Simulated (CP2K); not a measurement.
# PM6-FM run of C3H5O− (SMILES C=CC[O-])

What is the energy difference between two shapes of C3H5O− at PM6-FM? 

The calculation is run with CP2K 2026.2.

4 further runs of the same task are left out: 4 that didn't finish.

### Step 1. Starting point

C3H5O− has 9 atoms, charge -1, and is taken as a singlet. SMILES: `C=CC[O-]`. The coordinates come from a GFN2-xTB relaxation. This is one conformer, not always the lowest.

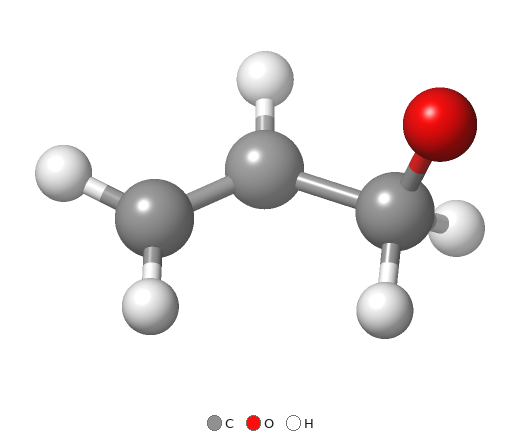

The structure, seen from a chosen angle (carbon grey, oxygen red, hydrogen white).

### Step 2. Energy and forces at PM6-FM

molecule.inp reads:

```
&GLOBAL
  PROJECT molecule
  RUN_TYPE ENERGY_FORCE
  PRINT_LEVEL MEDIUM
&END GLOBAL

&FORCE_EVAL
  METHOD QS
  &DFT
    CHARGE -1
    MULTIPLICITY 1
    # Quickstep
    &QS
      METHOD PM6-FM
      EPS_DEFAULT 1.0E-10
      &SE
        &COULOMB
          CUTOFF [angstrom] 50
          RC_RANGE [angstrom] 0
        &END COULOMB
        &EXCHANGE
          CUTOFF [angstrom] 50
          RC_RANGE [angstrom] 0
        &END EXCHANGE
      &END SE
    &END QS
    &POISSON
      PERIODIC NONE
      POISSON_SOLVER ANALYTIC
    &END POISSON
    &SCF
      SCF_GUESS ATOMIC
      EPS_SCF 1.0E-06
      MAX_SCF 150
      ADDED_MOS 8
      &DIAGONALIZATION
        ALGORITHM STANDARD
      &END DIAGONALIZATION
      &MIXING
        METHOD DIRECT_P_MIXING
        ALPHA 0.4
      &END MIXING
    &END SCF
    &PRINT
      &MOMENTS
        PERIODIC F
        REFERENCE COM
        MAX_MOMENT 1
      &END MOMENTS
      &MO ON
        ENERGIES T
        OCCUPATION_NUMBERS T
        NDIGITS 6
        &EACH
          QS_SCF 0
        &END EACH
        ADD_LAST NUMERIC
      &END MO
      &HIRSHFELD OFF
      &END HIRSHFELD
    &END PRINT
  &END DFT
  &SUBSYS
    &CELL
      ABC [angstrom] 10.8 11.8 10.8
      PERIODIC NONE
    &END CELL
    &COORD
      C     -0.551990     1.055680    -0.726450
      C      0.398050     0.356280    -0.118150
      C      0.219540    -0.996860     0.543870
      O      0.246070    -0.824110     1.849650
      H     -0.438840     2.100500    -0.998180
      H     -1.509070     0.614470    -0.966920
      H      1.336460     0.841720     0.133460
      H     -0.744770    -1.455000     0.142060
      H      1.044560    -1.692680     0.140660
    &END COORD
    &TOPOLOGY
      &CENTER_COORDINATES
      &END CENTER_COORDINATES
    &END TOPOLOGY
  &END SUBSYS
  &PRINT
    &FORCES ON
    &END FORCES
  &END PRINT
&END FORCE_EVAL
```

Launch:

```console
$ OMP_NUM_THREADS=1 cp2k.psmp molecule.inp > molecule.out
```

The log of the run:

```text
CP2K| version string:                                       CP2K version 2026.2
[...]
 GLOBAL| Method name                                                        CP2K
[...]
 GLOBAL| Run type                                                   ENERGY_FORCE
[...]
                             - Atoms:                                          9
[...]
                             - Spherical basis functions:                     21
[...]
 Number of electrons:                                                         24
[...]
     1 P_Mix/Diag. 0.40E+00    0.0     0.76034437       -19.0306706053 -1.90E+01
[...]
    17 DIIS/Diag.  0.17E-06    0.0     0.00000042       -25.0876410990 -3.56E-12
  *** SCF run converged in    17 steps ***
  Core-core repulsion energy [eV]:                           1441.54141825585884
  Core Hamiltonian energy [eV]:                             -1147.65040957153929
  Two-electron integral energy [eV]:                        -1953.12088136715010
  Electronic energy [eV]:                                   -2124.21085025511411
  Total energy [eV]:                                         -682.66943199925549
  Atomic reference energy [eV]:                               683.37411793914237
  Heat of formation [kcal/mol]:                                16.25044511074697
[...]
 SE_DIPOLE| Moment [Debye]         -0.05403820      -1.59438020       4.98686561
 SE_DIPOLE| Derivative [a.u.]       0.00000000       0.00000000       0.00000000
 ENERGY| Total FORCE_EVAL ( QS ) energy [hartree]            -25.087641098958024
 FORCES| Atomic forces [hartree/bohr]
 FORCES|   Atom     x               y               z               |f|
 FORCES|      1 -3.88244619E-03  4.60580838E-03 -1.08573996E-02   1.24165206E-02
 FORCES|      2 -9.93931130E-04  1.42121362E-02 -7.38712023E-03   1.60481233E-02
 FORCES|      3 -1.51644747E-03 -2.46113998E-02 -6.90094894E-02   7.32825371E-02
 FORCES|      4  2.65254082E-03  4.67444856E-03  8.87984234E-02   8.89609265E-02
 FORCES|      5 -3.46356879E-04  9.05512113E-04 -3.06653938E-04   1.01683426E-03
 FORCES|      6 -5.58207912E-03 -9.69695702E-04 -2.51986341E-04   5.67127976E-03
 FORCES|      7  1.20160721E-02  1.88408670E-03  3.36860814E-03   1.26207485E-02
 FORCES|      8 -4.64873538E-03 -1.10893769E-03 -2.12817803E-03   5.23159872E-03
 FORCES|      9  2.30138328E-03  4.08041251E-04 -2.22620400E-03   3.22782386E-03
 FORCES| Sum    -3.12250226E-16  3.29597460E-17  5.57713598E-16
 FORCES| Total atomic force                                       6.40024222E-16
[...]
```

Run time: 0.28 s. Hardware: 1 thread of Arm Neoverse V1, shared host.

### Step 3. The distorted shape, same level

molecule.inp reads:

```
&global
   project molecule
   run_type ENERGY_FORCE
   print_level MEDIUM
&end

&force_eval
   method Quickstep
   &dft
      charge -1
      # Quickstep
      &qs
         method PM6-FM
         eps_default 1.0E-10
         &se
            &coulomb
               cutoff [angstrom] 50
               rc_range [angstrom] 0
            &end
            &exchange
               cutoff [angstrom] 50
               rc_range [angstrom] 0
            &end
         &end
      &end
      # cluster boundary conditions
      &poisson
         periodic NONE
         poisson_solver ANALYTIC
      &end
      &scf
         scf_guess ATOMIC
         eps_scf 1.0E-06
         max_scf 150
         added_mos 8
         &diagonalization
            algorithm STANDARD
         &end
         &mixing
            method DIRECT_P_MIXING
            alpha 0.4
         &end
      &end
      # extra output
      &print
         &moments
            periodic F
            reference COM
            max_moment 1
         &end
         &mo ON
            energies T
            occupation_numbers T
            ndigits 6
            &each
               qs_scf 0
            &end
            add_last NUMERIC
         &end
         &hirshfeld OFF
         &end
      &end
   &end
   &subsys
      # vacuum box
      &cell
         abc 10.9 11.8 10.9
         periodic NONE
      &end
      &coord
         C     -0.552540     1.058604    -0.719866
         C      0.395752     0.342060    -0.105370
         C      0.218843    -0.983578     0.550128
         O      0.237096    -0.840717     1.851216
         H     -0.445748     2.071538    -1.003162
         H     -1.526407     0.618075    -0.956952
         H      1.329335     0.848692     0.124463
         H     -0.740035    -1.471274     0.126178
         H      1.041736    -1.728090     0.119199
      &end
      &topology
         &center_coordinates
         &end
      &end
   &end
   # extra output
   &print
      &forces ON
      &end
   &end
&end
```

Launch:

```console
$ OMP_NUM_THREADS=1 cp2k.psmp -i molecule.inp -o molecule.out
```

The log of the run:

```text
CP2K| version string:                                       CP2K version 2026.2
[...]
 GLOBAL| Method name                                                        CP2K
[...]
 GLOBAL| Run type                                                   ENERGY_FORCE
[...]
                             - Atoms:                                          9
[...]
                             - Spherical basis functions:                     21
[...]
 Number of electrons:                                                         24
[...]
     1 P_Mix/Diag. 0.40E+00    0.0     0.75132837       -19.0342818393 -1.90E+01
[...]
    17 DIIS/Diag.  0.18E-06    0.0     0.00000035       -25.0841033008 -3.48E-12
  *** SCF run converged in    17 steps ***
  Core-core repulsion energy [eV]:                           1441.94027310439674
  Core Hamiltonian energy [eV]:                             -1146.90013431045077
  Two-electron integral energy [eV]:                        -1955.22660481841785
  Electronic energy [eV]:                                   -2124.51343671965969
  Total energy [eV]:                                         -682.57316361526296
  Atomic reference energy [eV]:                               683.37411793914237
  Heat of formation [kcal/mol]:                                18.47044696039708
[...]
 SE_DIPOLE| Moment [Debye]         -0.05753707      -1.65021025       4.97596429
 SE_DIPOLE| Derivative [a.u.]       0.00000000       0.00000000       0.00000000
 ENERGY| Total FORCE_EVAL ( QS ) energy [hartree]            -25.084103300788634
 FORCES| Atomic forces [hartree/bohr]
 FORCES|   Atom     x               y               z               |f|
 FORCES|      1 -3.78244775E-03 -1.49650359E-02 -5.04040640E-03   1.62377618E-02
 FORCES|      2 -7.83944170E-03  3.42680004E-02 -1.89486655E-02   3.99350050E-02
 FORCES|      3 -1.62833925E-03 -4.71835098E-02 -8.00239370E-02   9.29126771E-02
 FORCES|      4  3.24652805E-03  4.67308270E-03  9.88067416E-02   9.89704493E-02
 FORCES|      5  2.06633264E-03  1.18727004E-02 -2.71615925E-03   1.23534719E-02
 FORCES|      6 -4.45399613E-04  7.26955093E-06  1.63997186E-03   1.69939442E-03
 FORCES|      7  1.37762981E-02  1.05049275E-03  4.27178902E-03   1.44616080E-02
 FORCES|      8 -2.83317667E-03  1.64737562E-03 -2.17609561E-04   3.28452286E-03
 FORCES|      9 -2.56035382E-03  8.62962422E-03  2.22827516E-03   9.27313518E-03
 FORCES| Sum     1.94289029E-16  5.88071258E-16  2.07299455E-16
 FORCES| Total atomic force                                       6.53107262E-16
[...]
```

Run time: 0.28 s. Hardware: 1 thread of Arm Neoverse V1, shared host.

### Step 4. Results

At PM6-FM:

| quantity | value |
| --- | --- |
| first shape: total energy | -25.08764 Eh |
| first shape: HOMO energy | -2.45 eV |
| first shape: LUMO energy | 6.62 eV |
| first shape: HOMO–LUMO gap | 9.07 eV |
| first shape: heat of formation at this unrelaxed shape | 16.3 kcal/mol |
| first shape: largest force on an atom | 4.575 eV/Å |
| distorted shape: total energy | -25.08410 Eh |
| distorted shape: HOMO energy | -2.33 eV |
| distorted shape: LUMO energy | 6.54 eV |
| distorted shape: HOMO–LUMO gap | 8.86 eV |
| distorted shape: heat of formation at this unrelaxed shape | 18.5 kcal/mol |
| distorted shape: largest force on an atom | 5.089 eV/Å |
| energy change with the atoms displaced | 0.096 eV |

**Reading.** With the atoms displaced the energy rises by 0.10 eV (2.2 kcal/mol). The first shape isn't relaxed at this level, so the change isn't measured from a minimum. The largest force (first shape) is 4.57 eV/Å: the shape isn't a stationary point for this species at this level.
